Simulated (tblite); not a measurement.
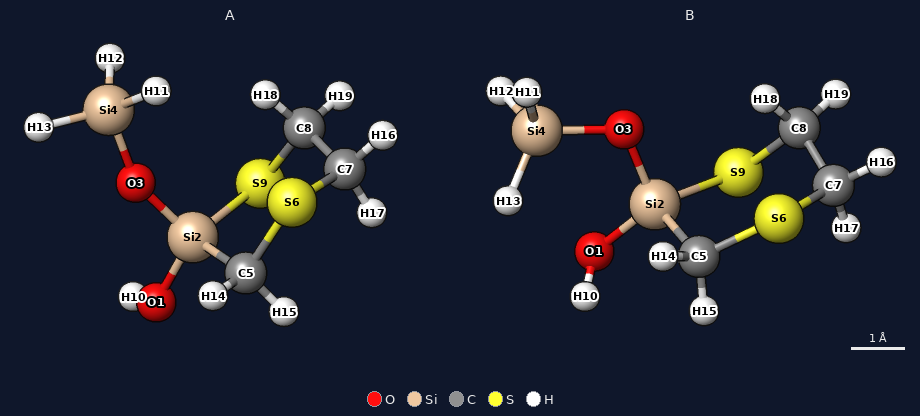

Two geometries of C₃H₁₀O₂S₂Si₂, drawn at one scale. One is the start of a relaxation, the other its converged end. Style: ball-and-stick. Shown face on.

All numbers below come from GFN2-xTB geometry optimisation, gas phase (tblite 0.8.0). 

### Which one is relaxed?

Structure A is the relaxed one. The energy falls by 29.5 kcal/mol in 175 geometry steps. H11 moves most after the best rigid fit: 1.72 Å. By element the largest moves are H 1.72 Å, O 1.18 Å, Si 0.75 Å, C 0.68 Å, S 0.67 Å. Among the contacts that change: Si2–Si4 2.858 → 3.172 Å, Si2–O3 1.704 → 1.612 Å, O1–Si2 1.692 → 1.614 Å, O3–Si4 1.709 → 1.633 Å. Among the angles between lasting bonds that change: Si2–O3–Si4 113.7° → 155.6°, C5–S6–C7 114.6° → 100.8°, O3–Si4–H13 113.6° → 102.7°. Among other motions, torsion angles change about Si2–O3 by about 165°. Cost: 1.9 s on 1 thread of AMD EPYC 9R45 96-Core Processor, with other jobs on the host.
